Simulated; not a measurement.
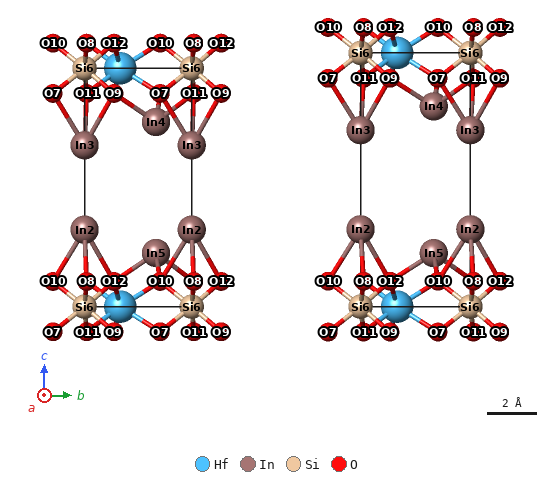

Two geometries of a crystal of HfIn$_{4}$SiO$_{6}$ (a generated structure, set up in P312), drawn at one scale. One is the start of a relaxation, the other its converged end. The picture is a ball-and-stick view of the cell of the calculation, seen along the a axis.

The calculation used Kohn-Sham DFT of a periodic cell, r2SCAN with rVV10, built-in PAW. Settings: plane-wave cutoff 500 eV; k-point mesh 4 × 4 × 2; occupations fermi-dirac; smearing width 0.05 eV; no spin polarisation; cell and atoms relaxed; force threshold 0.01 eV/Å; at most 40 steps.

Question: Which of the two is the end point?

Answer: The left one is the relaxed one. The run lets cell and atoms move. After 7 accepted moves (9 points after the start) the energy has fallen by 0.221 eV per cell of the calculation. Largest force component: 0.32 eV/Å at the start, 0.0086 eV/Å at the end. The pressure goes from −3.76 to 0.01 GPa. The line search rejected the trial step at point 3 of the run. The SCF was repeated once at an unchanged geometry on a basis and grid sized afresh for the cell, which shifted the energy by 8.0 meV per cell of the calculation at most. The largest moves relative to the cell, 0.18 Å, are those of In atoms. Largest moves by element: In 0.18 Å, O 0.07 Å. Hf and Si stay in place. The drawn cell changes as follows: a = b 5.277 → 5.149 Å (−2.4 %), c 10.559 → 9.918 Å (−6.1 %); the volume changes by −10.6 %. Among the contacts that change: In–O 2.325 → 2.260 Å, Hf–O 2.100 → 2.072 Å, O–Si 1.829 → 1.802 Å, In–O 2.621 → 2.608 Å. Among the angles between lasting bonds that change: O–Si–O 172.3° → 174.6°, O–In–O 97.0° → 95.0°. The space group stays P312 (No. 149).

Timing: the run behind this (12 atoms in its input) needed 70 s (wall time) on 8 threads of Arm Neoverse V2, with a peak memory of 1.7 GiB. The command was `dft run input.yaml --threads 8 --pin off --max-ram 20480MiB --backend cpu --events-out ev --progress --plain --runs-dir out`. The host was shared, and the program was a development build.
